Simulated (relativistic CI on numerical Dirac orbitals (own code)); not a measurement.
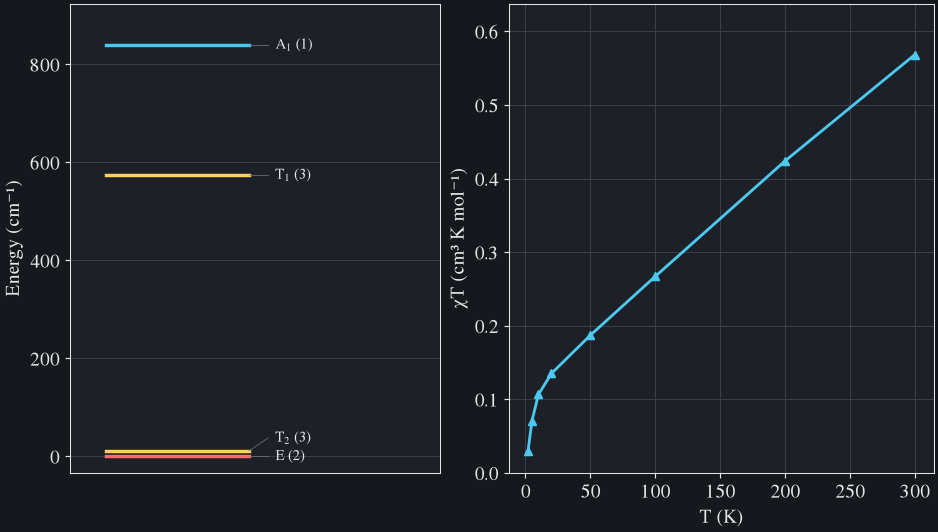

Mn⁵⁺ (3d²) in a field of Oh symmetry with 10Dq = 44,300 cm⁻¹. Labels give the double-group representation and, in brackets, the degeneracy; the lowest 4 of 20 levels are drawn. The calculation used relativistic CI on Dirac orbitals, KLI exchange-only orbitals, Breit term, model QED, valence Slater integrals scaled by 0.75 (in-house radial CI code). One open-shell configuration in a parametric field without covalency; powder susceptibility by Van Vleck's formula.

What are the ground level and the first gap?

The free ion's lowest level is ³F₂. The ground level is E, a doublet, with total spin S = 1.00 (from expectation values). The next level lies at 11 cm⁻¹ (T₂). The field lowers the ground state by 32,300 cm⁻¹ against the free ion. χT is 0.0300 cm³ K mol⁻¹ at 2 K, 0.187 at 50 K and 0.569 at 300 K, an effective moment of 2.13 μB at room temperature.
